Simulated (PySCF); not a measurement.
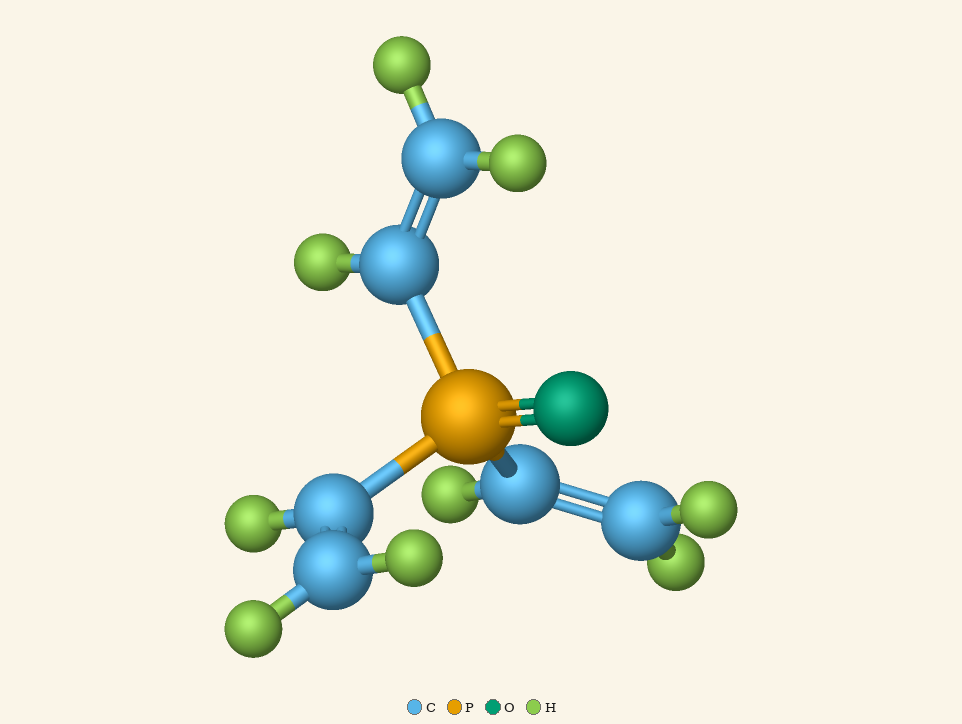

(Drawn from a calculation with PySCF.)

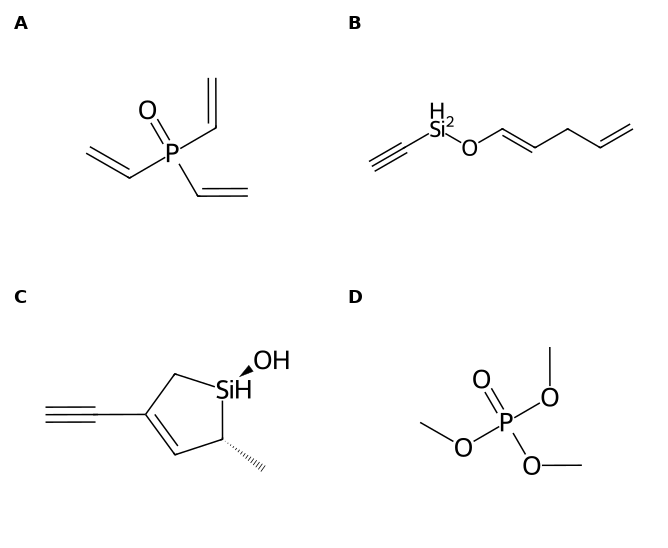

> Which structural formula matches the 3D model?

A, `C=CP(=O)(C=C)C=C`.

Run times: 4 timed runs behind this (inputs of 17 to 19 atoms) took 6.5 to 10 min of wall time each, on 1 to 2 threads of Intel Xeon at 2.7 GHz. The hosts were shared with other jobs, which can slow a run.
